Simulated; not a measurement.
# Iron, dhcp under PBE: from relaxation to bulk modulus

The plan for iron in the dhcp structure: relax it, solve it on a dense k-mesh, then scale the cell to 7 volumes from 88 to 112 % of the relaxed one and try a fit of the equation of state. The start is antiferromagnetic (alternate layers). The k-meshes are 14×14×4 for the relaxation; 19×19×6 for the dense run; 17×17×5 for the volumes.

Computed with an electronic-structure code (DFT PBE, plane waves (420 eV) with PAW, scalar-relativistic, unless a step says otherwise).

**1. Starting point**

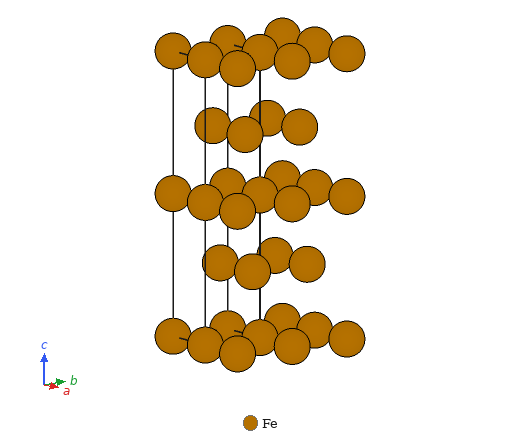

Start, viewed slightly off an axis; iron orange. 2×2×1 cells are drawn. Any atoms on the faces are drawn again on the opposite ones.

Coordinates:

```
Fe
1.0
     2.55376    0.00000    0.00000
    -1.27688    2.21162    0.00000
     0.00000    0.00000    8.34057
Fe
4
Direct
  0.00000 0.00000 0.00000
  0.00000 0.00000 0.50000
  0.33333 0.66667 0.25000
  0.66667 0.33333 0.75000
```

The atoms start with moments of +2.5 ×2, -2.5 ×2 μB.

**2. Relaxation of the cell**

Input file input.yaml:

```yaml
crystal:
  lattice:
    - [2.5537576109, 0.0, 0.0]
    - [-1.2768788055, 2.2116189662, 0.0]
    - [0.0, 0.0, 8.3405723573]
  atoms:
    - { symbol: Fe, position: [0.0, 0.0, 0.0], spin: 2.5 }
    - { symbol: Fe, position: [0.0, 0.0, 0.5], spin: 2.5 }
    - { symbol: Fe, position: [0.3333333333, 0.6666666667, 0.25], spin: -2.5 }
    - { symbol: Fe, position: [0.6666666667, 0.3333333333, 0.75], spin: -2.5 }
hamiltonian:
  xc: pbe
  pseudopotentials:
    kind: paw
    paw:
      Fe: "pseudopotentials/Fe.paw"
basis:
  ecutwfc: 420
  fft_grid_basis: typed
kpoints:
  mp_grid: { grid: [14, 14, 4], shift: [0, 0, 0] }
magnetization:
  spin_polarized: true
scf:
  occupations: { method: fermi_dirac, width: 0.05 }
relax:
  max_steps: 60
  f_tol: 0.01
  cell: {}
```

Started as:

```bash
$ dft run input.yaml --threads 1 --pin off --max-ram 3584MiB --backend cpu --events-out ev --progress --plain --runs-dir out
```

The log of the run:

```text
Engine: dft, x86_64-unknown-linux-gnu
Pseudopotentials: kind: paw
Pseudopotential: Fe, paw, valence charge 16, recommended cutoff 420 eV (normal), <dir>
Functional definition: PBE
  parameter kappa = 0.804
  parameter beta = 0.06672455060314922
  exchange = pbe_x(kappa = kappa, mu = beta*pi^2/3)
  correlation = pbe_c(beta = beta)
Crystal: 4 atoms, lattice volume = 47.107 Å³
Basis set: ecut = 420 eV, 945 PW (Γ), exchange–correlation on 36×36×120 points (8 copies of the dense FFT grid, shifted against one another)
Bands: 45, of which v1, the nominal top of the filled ones, is band 32 counted from 1 (31 counted from 0)
Symmetry: 24 space group operations
Space group: P63/mmc (ITA 194), of the structure as read, at distance tolerance 3.6e-5 Å
Magnetic group: BNS 194.263 (UNI 1493), of the structure as read, at distance tolerance 3.6e-5 Å
k-points: 72 of 784
Non-local potential: Fe, projectors of the file, l = 0: 3, l = 1: 2, l = 2: 3, l = 3: 1
PAW form: soft (Blöchl's): semilocal exchange-correlation on the pseudo side does not see the compensation charge
PAW one-centre angular grid: Fe, 590 points (default); XC on 64 Gauss nodes
Initial density: superposition of atomic densities (chi_scale 0.1, normalization cell)
Starting moments: Σ|m| = 10 μB on 4 of 4 sites
Starting magnetic order: compensated ferrimagnet; no operation exchanges its spin sublattices
Initial wavefunctions: pseudopotential atomic-orbital guess
Functional: x = pbe(κ = 0.804, μ = 0.2195149727645171), c = pbe(β = 0.06672455060314922)
SCF iter   1: F=—  HF=-17921.468093 eV  |F-HF|=—  |Δ(HF+E_count)|=         —  Δρ=7.09e-2 (↑7.09e-2 ↓6.55e-2)  dr2=5.50e0  dr2_m=1.14e-1  M=-0.100 μB ∫|m|=8.933 μB  β_m=0.30  ethr=3.10e-3  ⟨swp⟩=5.3  Hψ=21776  notcnv=0  defer=91
Mixer restart at iter 1: flushing history
preconditioner: auto → Kerker (q_TF=auto, 2.871 Å⁻¹)  [metal: Δε(μ)=0.002 eV  Ē_g=7.897 eV  σ=0.050 eV  W_gap=0.01  n_scr=12 (ndim 8)  ℏωp=30.6 eV  f_vac=0.000  D(μ)=6.16/eV (n_scr^D=78)]
spin=Collinear: Kerker preconditioning applied to the charge; magnetization (m = ρ↑ − ρ↓) channel mixes plain (no charge-response kernel on spin).
SCF iter   2: F=—  HF=-17919.561783 eV  |F-HF|=—  |Δ(HF+E_count)|=    1.91e0  Δρ=2.68e-2 (↑2.68e-2 ↓2.26e-2)  dr2=6.99e-1  dr2_m=4.73e-2  M=-0.101 μB ∫|m|=9.052 μB  β_m=0.37  ethr=3.10e-3  ⟨swp⟩=2.6  Hψ=10995  notcnv=0  defer=544
SCF iter   3: F=—  HF=-17920.131986 eV  |F-HF|=—  |Δ(HF+E_count)|=   5.70e-1  Δρ=8.86e-3 (↑8.86e-3 ↓8.39e-3)  dr2=2.65e-2  dr2_m=1.56e-2  M=-0.121 μB ∫|m|=8.978 μB  β_m=0.56  ethr=1.09e-3  ⟨swp⟩=2.0  Hψ=7590  notcnv=0  defer=544
SCF iter   4: F=—  HF=-17920.985745 eV  |F-HF|=—  |Δ(HF+E_count)|=         —  Δρ=2.56e-2 (↑2.38e-2 ↓2.56e-2)  dr2=2.22e-2  dr2_m=2.57e-1  M=-0.309 μB ∫|m|=8.154 μB  β_m=0.56  ethr=4.14e-5  ⟨swp⟩=3.0  Hψ=13284  notcnv=0  defer=488
Mixer restart at iter 4: flushing history
SCF iter   5: F=—  HF=-17921.097499 eV  |F-HF|=—  |Δ(HF+E_count)|=   1.12e-1  Δρ=1.83e-2 (↑1.66e-2 ↓1.83e-2)  dr2=1.34e-2  dr2_m=1.28e-1  M=-0.376 μB ∫|m|=7.959 μB  β_m=0.61  ethr=3.47e-5  ⟨swp⟩=2.1  Hψ=10384  notcnv=0  defer=453
SCF iter   6: F=—  HF=-17921.143092 eV  |F-HF|=—  |Δ(HF+E_count)|=   4.56e-2  Δρ=7.55e-3 (↑7.41e-3 ↓7.55e-3)  dr2=2.33e-3  dr2_m=2.34e-2  M=-0.605 μB ∫|m|=7.585 μB  β_m=0.87  ethr=2.09e-5  ⟨swp⟩=2.0  Hψ=11116  notcnv=0  defer=453
SCF iter   7: F=—  HF=-17921.141777 eV  |F-HF|=—  |Δ(HF+E_count)|=   1.31e-3  Δρ=7.07e-3 (↑7.07e-3 ↓4.03e-3)  dr2=8.42e-3  dr2_m=1.12e-2  M=-0.792 μB ∫|m|=7.328 μB  β_m=0.94  ethr=3.64e-6  ⟨swp⟩=2.0  Hψ=13074  notcnv=0  defer=460
SCF iter   8: F=—  HF=-17921.144305 eV  |F-HF|=—  |Δ(HF+E_count)|=   2.53e-3  Δρ=4.63e-3 (↑3.45e-3 ↓4.63e-3)  dr2=1.42e-3  dr2_m=6.51e-3  M=-0.888 μB ∫|m|=7.327 μB  β_m=0.97  ethr=3.64e-6  ⟨swp⟩=2.0  Hψ=12602  notcnv=0  defer=452
SCF iter   9: F=—  HF=-17921.144970 eV  |F-HF|=—  |Δ(HF+E_count)|=   6.65e-4  Δρ=3.40e-3 (↑2.49e-3 ↓3.40e-3)  dr2=7.21e-3  dr2_m=1.10e-3  M=-0.998 μB ∫|m|=7.315 μB  β_m=0.98  ethr=2.22e-6  ⟨swp⟩=2.0  Hψ=12252  notcnv=0  defer=445
SCF iter  10: F=—  HF=-17921.143822 eV  |F-HF|=—  |Δ(HF+E_count)|=   1.15e-3  Δρ=2.38e-3 (↑2.35e-3 ↓2.38e-3)  dr2=2.66e-3  dr2_m=1.47e-3  M=-1.084 μB ∫|m|=7.239 μB  β_m=0.83  ethr=2.22e-6  ⟨swp⟩=2.0  Hψ=12396  notcnv=0  defer=440
SCF iter  11: F=—  HF=-17921.143197 eV  |F-HF|=—  |Δ(HF+E_count)|=   6.25e-4  Δρ=1.64e-3 (↑1.64e-3 ↓9.45e-4)  dr2=2.47e-4  dr2_m=6.77e-4  M=-1.148 μB ∫|m|=7.191 μB  β_m=0.82  ethr=2.22e-6  ⟨swp⟩=2.3  Hψ=11873  notcnv=0  defer=440
SCF iter  12: F=—  HF=-17921.143118 eV  |F-HF|=—  |Δ(HF+E_count)|=   7.86e-5  Δρ=3.97e-4 (↑3.97e-4 ↓2.61e-4)  dr2=1.49e-5  dr2_m=4.32e-5  M=-1.109 μB ∫|m|=7.216 μB  β_m=0.91  ethr=3.87e-7  ⟨swp⟩=1.5  Hψ=8256  notcnv=0  defer=439
SCF iter  13: F=—  HF=-17921.143116 eV  |F-HF|=—  |Δ(HF+E_count)|=   1.63e-6  Δρ=5.86e-5 (↑5.86e-5 ↓5.04e-5)  dr2=2.68e-6  dr2_m=5.14e-7  M=-1.096 μB ∫|m|=7.223 μB  β_m=0.95  ethr=2.33e-8  ⟨swp⟩=1.7  Hψ=9192  notcnv=0  defer=439
SCF iter  14: F=—  HF=-17921.143117 eV  |F-HF|=—  |Δ(HF+E_count)|=   2.90e-7  Δρ=1.81e-5 (↑1.49e-5 ↓1.81e-5)  dr2=3.14e-7  dr2_m=3.95e-8  M=-1.093 μB ∫|m|=7.224 μB  β_m=0.97  ethr=4.19e-9  ⟨swp⟩=2.1  Hψ=8306  notcnv=0  defer=439
SCF iter  15: F=—  HF=-17921.143117 eV  |F-HF|=—  |Δ(HF+E_count)|=   8.53e-9  Δρ=6.62e-6 (↑6.62e-6 ↓3.36e-6)  dr2=5.08e-9  dr2_m=9.94e-9  M=-1.092 μB ∫|m|=7.225 μB  β_m=0.99  ethr=4.90e-10  ⟨swp⟩=1.5  Hψ=7473  notcnv=0  defer=439
SCF iter  16: F=—  HF=-17921.143117 eV  |F-HF|=—  |Δ(HF+E_count)|=   5.21e-9  Δρ=2.66e-6 (↑2.66e-6 ↓2.04e-6)  dr2=9.52e-9  dr2_m=2.01e-10  M=-1.092 μB ∫|m|=7.225 μB  β_m=0.99  ethr=7.94e-12  ⟨swp⟩=2.2  Hψ=10238  notcnv=0  defer=439
SCF iter  17: F=-17921.143117 eV  HF=-17921.143117 eV  |F-HF|=3.11e-9  |Δ(HF+E_count)|=  2.98e-10  Δρ=1.25e-6 (↑1.25e-6 ↓1.19e-6)  dr2=3.23e-9  dr2_m=5.07e-12  M=-1.093 μB ∫|m|=7.225 μB  ethr=7.94e-12  ⟨swp⟩=1.8  Hψ=16291  notcnv=0
SCF 1 converged in 17 iterations: F = -17921.143117 eV  dr2 = 3.23e-9
relax step   1: F+E_penalty+E_count = -17921.14311665 eV  Δ(F+E_penalty+E_count) = +0.000e0 eV  max|allowed force component| = 4.915e-18 eV/Å  Δτ_max = 0.0000 Å  P = -14.591 GPa  Ω = 47.107 Å³  (17 SCF iters, dr2 threshold 1.00e-7 eV, accepted)
[... from here on, the SCF cycles and remarks between the steps are left out ...]
relax step   2: F+E_penalty+E_count = -17921.33949277 eV  Δ(F+E_penalty+E_count) = -1.964e-1 eV  max|allowed force component| = 1.272e-17 eV/Å  Δτ_max = 0.0000 Å  P = -10.035 GPa  Ω = 44.742 Å³  energy of the carried Pulay correction = +1.292e-3 eV  (12 SCF iters, dr2 threshold 4.00e-7 eV, accepted)
relax step   3: F+E_penalty+E_count = -17921.41258298 eV  Δ(F+E_penalty+E_count) = -7.309e-2 eV  max|allowed force component| = 2.082e-17 eV/Å  Δτ_max = 0.0000 Å  P = +10.181 GPa  Ω = 39.839 Å³  energy of the carried Pulay correction = +4.195e-3 eV  (13 SCF iters, dr2 threshold 4.00e-7 eV, accepted)
relax step   4: F+E_penalty+E_count = -17921.46134779 eV  Δ(F+E_penalty+E_count) = -4.876e-2 eV  max|allowed force component| = 9.830e-18 eV/Å  Δτ_max = 0.0000 Å  P = -0.566 GPa  Ω = 41.559 Å³  energy of the carried Pulay correction = +3.140e-3 eV  (19 SCF iters, dr2 threshold 4.00e-7 eV, accepted)
relax step   5: F+E_penalty+E_count = -17921.46162593 eV  Δ(F+E_penalty+E_count) = -2.781e-4 eV  max|allowed force component| = 9.830e-18 eV/Å  Δτ_max = 0.0000 Å  P = +0.002 GPa  Ω = 41.449 Å³  energy of the carried Pulay correction = +3.206e-3 eV  (10 SCF iters, dr2 threshold 4.00e-7 eV, accepted)
relax step   6: F+E_penalty+E_count = -17921.45831394 eV  Δ(F+E_penalty+E_count) = +3.312e-3 eV  max|allowed force component| = 2.660e-17 eV/Å  Δτ_max = 0.0000 Å  P = +0.042 GPa  Ω = 41.449 Å³  stress off target by 5.92e-2 GPa  SCF on the basis re-selected at this cell (its energy is not comparable with the rows above)  (29 SCF iters)
relax step   7: F+E_penalty+E_count = -17921.45831020 eV  Δ(F+E_penalty+E_count) = +3.734e-6 eV  max|allowed force component| = 2.197e-17 eV/Å  Δτ_max = 0.0000 Å  P = -0.001 GPa  Ω = 41.457 Å³  energy of the carried Pulay correction = -5.112e-6 eV  (10 SCF iters, dr2 threshold 8.77e-9 eV, accepted)
relax step   8: F+E_penalty+E_count = -17921.45831735 eV  Δ(F+E_penalty+E_count) = -7.146e-6 eV  max|allowed force component| = 5.435e-17 eV/Å  Δτ_max = 0.0000 Å  P = -0.001 GPa  Ω = 41.457 Å³  stress off target by 8.70e-3 GPa  SCF on the basis re-selected at this cell (its energy is not comparable with the rows above)  (24 SCF iters)
basis re-selected at this cell: Δ(F+E_penalty+E_count) = -7.146e-6 eV, ΔP = +0.000 GPa vs the last step (what re-selecting the basis moved, of the pressure what is left beyond the Pulay correction that the steps carried, after the strain that the cell walked since its last selection, with what the two solves' SCF thresholds leave and, on support functions, any second-order correction that the steps lacked; it is no measure of the basis error at this ecutwfc). This SCF's stress stands 8.70e-3 GPa from its target on what of the cell is left free (relax.cell.stress_tol is 5.00e-2 GPa) and its largest allowed force component is 5.44e-17 eV/Å (relax.f_tol is 1.00e-2 eV/Å): within both
SCF converged after 24 iterations
Magnetization: -1.2959 μB (31.3520 up, 32.6480 down)
Absolute magnetization: 2.7136 μB (∫|ρ↑−ρ↓|, with the PAW one-centre terms)
Spin contamination: 0.4132 ħ² per cell (⟨S²⟩ above its minimum at these occupations)
Per-site moments (μB) at R_I (Å): [(0.3312378111597004, 1.0077361044292628), (0.33123781115970036, 1.0077361044292632), (-0.9862684841457906, 1.0077361044292632), (-0.9862684841457909, 1.0077361044292628)]
Free energy (F): -17921.458317 eV
Harris-Foulkes:  -17921.458317 eV  (|F-HF|=0.00e0)
Internal energy: -17921.410653 eV  (E = F + TS)
E sigma→0 (E₀):  -17921.434485 eV
Entropy (-TS):   -0.047665 eV (-11.916 meV/atom)
Fermi energy:    20.716400 eV
--- Per-component energies (eV) ---
  E_band       = -728.895365
  E_kinetic    = 1417.798503
  E_local      = -7785.446113  (includes V_loc(G=0)·N_el)
  E_nonlocal   = 855.355658
  E_hartree    = 3289.488858
  E_xc         = -477.198152
  E_vxc        = -614.922611  (∫ρ·V_xc dr)
  E_paw        = -5454.934906  (= ΣΔE_a)
  E_vpaw       = -1180.662001  (= ΣTr[D̂ρ^β])
  E_aug_tail   = 0.003494  (compensation charges beyond the density's cutoff)
  E_ewald      = -9766.477993
  E_smearing   = -0.047665  (= −TS)
  E_closure    = -0.000000  (closes the sum)
  Σ components = -17921.458317   (vs F -17921.458317, Δ=0.00e0)
--- Forces (eV/Å), atoms counted from 1 ---
  atom   1  Fe     0.00000000    -0.00000000    -0.00000000
  atom   2  Fe    -0.00000000    -0.00000000     0.00000000
  atom   3  Fe     0.00000000    -0.00000000     0.00000000
  atom   4  Fe    -0.00000000     0.00000000     0.00000000
  max |Σ_I F_I| component: 1.16e-17 eV/Å
--- Stress (GPa, compression-positive) ---
        0.002638       0.000000       0.000000
        0.000000       0.002638       0.000000
        0.000000       0.000000      -0.008702
  P = ⅓ Tr σ = -0.0011 GPa (-0.011 kbar)
--- Relaxed structure (6 steps of the walk, 6 accepted, 2 SCFs on fresh bases) ---
  F+E_penalty+E_count = -17921.45831735 eV   max|allowed force component| = 5.435e-17 eV/Å   (the final SCF, on the basis selected at the relaxed cell)
  cell:  # Å, volume = 41.4570 Å³
    - [2.451593191482709, 2.7712701744045415e-11, 0.0]
    - [-1.2257965957653543, 2.1231419835551373, 0.0]
    - [0.0, 0.0, 7.96471827751639]
  atoms:
    - { symbol: Fe, position: [-3.1284158995343276e-35, 4.898382634185068e-35, -2.230459686462955e-105] }
    - { symbol: Fe, position: [2.863500570835257e-34, 9.978186846957076e-35, 0.5] }
    - { symbol: Fe, position: [0.3333333333333334, 0.6666666666666667, 0.25] }
    - { symbol: Fe, position: [0.6666666666666667, 0.3333333333333334, 0.7500000000000002] }
```

It took 6 min on 1 thread of Intel Xeon Platinum 8259CL at 2.50GHz (Skylake/Cascade Lake), shared host; peak memory 0.71 GiB.

The walk, from the log:

```csv
step,energy change (meV/atom),largest force (eV/Å),pressure (GPa),volume (Å³/atom)
1,0.00,0.0000,-14.59,11.777
2,-49.09,0.0000,-10.04,11.186
3,-67.37,0.0000,10.18,9.960
4,-79.56,0.0000,-0.57,10.390
5,-79.63,0.0000,0.00,10.362
6,-78.80,0.0000,0.04,10.362
7,-78.80,0.0000,0.00,10.364
8,-78.80,0.0000,0.00,10.364
```

Steps that repeat a cell are solved on a basis chosen anew, so their changes of energy are no gain of the relaxation.

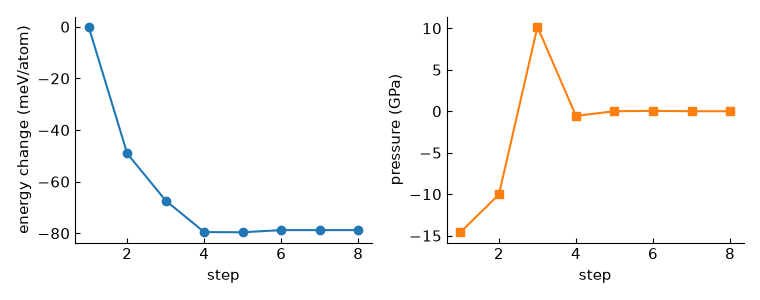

Energy and pressure over the accepted steps.

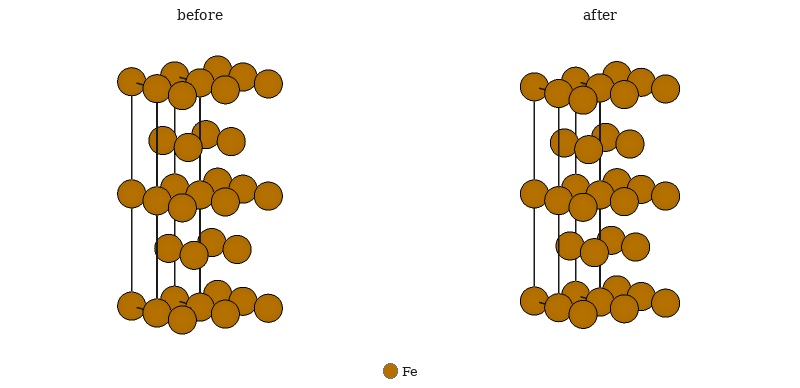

The structure before (left) and after (right), drawn at the same scale. The cells drawn are those of the first picture.

The cell of the run, before and after:

|  | before | after | change |
| --- | --- | --- | --- |
| a (Å) | 2.554 | 2.452 | -4.0 % |
| b (Å) | 2.554 | 2.452 | -4.0 % |
| c (Å) | 8.341 | 7.965 | -4.5 % |
| volume (Å³/atom) | 11.777 | 10.364 | -12.0 % |
| shortest distance (Å) | 2.554 | 2.443 | -4.3 % |
| space group (spins left aside) | P6_3/mmc | P6_3/mmc | same |

**3. Single point on a dense mesh**

Input file input.yaml:

```yaml
crystal:
  lattice:
    - [2.4515931915, 0.0, 0.0]
    - [-1.2257965958, 2.1231419836, 0.0]
    - [0.0, 0.0, 7.9647182775]
  atoms:
    - { symbol: Fe, position: [1.0, 0.0, 1.0], spin: 0.331 }
    - { symbol: Fe, position: [0.0, 0.0, 0.5], spin: 0.331 }
    - { symbol: Fe, position: [0.3333333333, 0.6666666667, 0.25], spin: -0.986 }
    - { symbol: Fe, position: [0.6666666667, 0.3333333333, 0.75], spin: -0.986 }
hamiltonian:
  xc: pbe
  pseudopotentials:
    kind: paw
    paw:
      Fe: "pseudopotentials/Fe.paw"
basis:
  ecutwfc: 420
  fft_grid_basis: typed
kpoints:
  mp_grid: { grid: [19, 19, 6], shift: [0, 0, 0] }
magnetization:
  spin_polarized: true
scf:
  occupations: { method: fermi_dirac, width: 0.05 }
```

Started as:

```bash
$ dft run input.yaml --threads 1 --pin off --max-ram 3584MiB --backend cpu --events-out ev --progress --plain --runs-dir out
```

The log of the run, shortened:

```text
[...]
[... 3 set-up lines as earlier in the session ...]
[...]
Crystal: 4 atoms, lattice volume = 41.457 Å³
Basis set: ecut = 420 eV, 765 PW (Γ)
Bands: 40, of which v1, the nominal top of the filled ones, is band 32 counted from 1 (31 counted from 0)
[... 1 set-up line as earlier in the session ...]
Space group: P63/mmc (ITA 194), of the structure as read, at distance tolerance 3.5e-5 Å
Magnetic group: BNS 194.263 (UNI 1493), of the structure as read, at distance tolerance 3.5e-5 Å
k-points: 160 of 2166
[...]
Starting moments: Σ|m| = 2.634 μB on 4 of 4 sites
[...]
SCF iter   1: F=—  HF=-17922.190089 eV  |F-HF|=—  |Δ(HF+E_count)|=         —  Δρ=1.02e-1 (↑7.71e-2 ↓1.02e-1)  dr2=7.30e0  dr2_m=4.92e-1  M=-0.657 μB ∫|m|=1.412 μB  β_m=0.30  ethr=3.10e-3  ⟨swp⟩=4.3  Hψ=38956  notcnv=0
[...]
SCF converged after 3 iterations
Stability not told: the lowest value that the SCF's own minimisation read on its close, 1.1e-1 (residual 4.0e-3), is positive but too near zero to vouch for directions that it does not look along: no lower mode is shown, and none is ruled out
Magnetization: -1.3116 μB (31.3442 up, 32.6558 down)
Absolute magnetization: 3.6496 μB (∫|ρ↑−ρ↓|, with the PAW one-centre terms)
Spin contamination: 0.8017 ħ² per cell (⟨S²⟩ above its minimum at these occupations)
Per-site moments (μB) at R_I (Å): [(1.1070926040186517, 1.007736104431549), (-0.8773627651548003, 1.0077361044315487), (-0.7808956893493695, 1.007736104431549), (-0.7808956893493695, 1.0077361044315487)]
Free energy (F): -17921.488504 eV
[...]
E sigma→0 (E₀):  -17921.465996 eV
Entropy (-TS):   -0.045016 eV (-11.254 meV/atom)
Fermi energy:    20.731420 eV
[...]
--- Band table (eV; the first three rows and the last of 440) ---
[...]
```

Wall time 18 min (1 thread of Intel Xeon Platinum 8259CL at 2.50GHz (Skylake/Cascade Lake), shared host); peak memory 2.6 GiB.

**4. Equation of state: 88 %**

Input file input.yaml:

```yaml
crystal:
  lattice:
    - [2.3493224598, 0.0, 0.0]
    - [-1.1746612299, 2.0345729319, 0.0]
    - [0.0, 0.0, 7.6324618622]
  atoms:
    - { symbol: Fe, position: [1.0, 0.0, 1.0], spin: 1.107 }
    - { symbol: Fe, position: [0.0, 0.0, 0.5], spin: -0.877 }
    - { symbol: Fe, position: [0.3333333333, 0.6666666667, 0.25], spin: -0.781 }
    - { symbol: Fe, position: [0.6666666667, 0.3333333333, 0.75], spin: -0.781 }
hamiltonian:
  xc: pbe
  pseudopotentials:
    kind: paw
    paw:
      Fe: "pseudopotentials/Fe.paw"
basis:
  ecutwfc: 420
  fft_grid_basis: typed
kpoints:
  mp_grid: { grid: [17, 17, 5], shift: [0, 0, 0] }
magnetization:
  spin_polarized: true
scf:
  occupations: { method: fermi_dirac, width: 0.05 }
  lower_state_search: "off"
output:
  stress: true
```

Started as:

```bash
$ dft run input.yaml --threads 1 --pin off --max-ram 3584MiB --backend cpu --events-out ev --progress --plain --runs-dir out
```

The log of the run, shortened:

```text
[...]
[... 3 set-up lines as earlier in the session ...]
[...]
Crystal: 4 atoms, lattice volume = 36.482 Å³
Basis set: ecut = 420 eV, 709 PW (Γ)
Bands: 41, of which v1, the nominal top of the filled ones, is band 32 counted from 1 (31 counted from 0)
Symmetry: 12 space group operations
Space group: P-3m1 (ITA 164), of the structure as read, at distance tolerance 3.3e-5 Å
Magnetic group: BNS 164.85 (UNI 1315), of the structure as read, at distance tolerance 3.3e-5 Å
k-points: 147 of 1445
[...]
Starting moments: Σ|m| = 3.546 μB on 4 of 4 sites
[...]
SCF iter   1: F=—  HF=-17921.949089 eV  |F-HF|=—  |Δ(HF+E_count)|=         —  Δρ=8.47e-2 (↑6.95e-2 ↓8.47e-2)  dr2=4.23e0  dr2_m=3.81e-1  M=-0.873 μB ∫|m|=2.309 μB  β_m=0.30  ethr=3.10e-3  ⟨swp⟩=5.4  Hψ=39426  notcnv=0  defer=23
[...]
SCF iter  44: F=-17920.877070 eV  HF=-17920.877070 eV  |F-HF|=1.35e-8  |Δ(HF+E_count)|=  5.46e-10  Δρ=1.93e-6 (↑1.30e-6 ↓1.93e-6)  dr2=1.42e-8  dr2_m=4.30e-10  M=-0.519 μB ∫|m|=0.579 μB  ethr=4.96e-11  ⟨swp⟩=2.1  Hψ=37489  notcnv=0
[...]
SCF converged after 44 iterations
Magnetization: -0.5192 μB (31.7404 up, 32.2596 down)
Absolute magnetization: 0.6030 μB (∫|ρ↑−ρ↓|, with the PAW one-centre terms)
Spin contamination: 0.0213 ħ² per cell (⟨S²⟩ above its minimum at these occupations)
Per-site moments (μB) at R_I (Å): [(-0.009508543940785288, 0.9656973562911035), (-0.009307832656359646, 0.9656973562911035), (-0.25057240282425003, 0.9656973562911036), (-0.2505724028242502, 0.9656973562911035)]
Free energy (F): -17920.877070 eV
[...]
E sigma→0 (E₀):  -17920.852372 eV
Entropy (-TS):   -0.049396 eV (-12.349 meV/atom)
Fermi energy:    24.024789 eV
[...]
--- Stress (GPa, compression-positive) ---
       45.511501       0.000000       0.000000
        0.000000      45.511501      -0.000000
        0.000000       0.000000      40.337122
  P = ⅓ Tr σ = 43.7867 GPa (437.867 kbar)
```

Wall time 2.3 min (1 thread of Intel Xeon Platinum 8259CL at 2.50GHz (Skylake/Cascade Lake), shared host); peak memory 0.69 GiB.

[end of part 1 of 2]
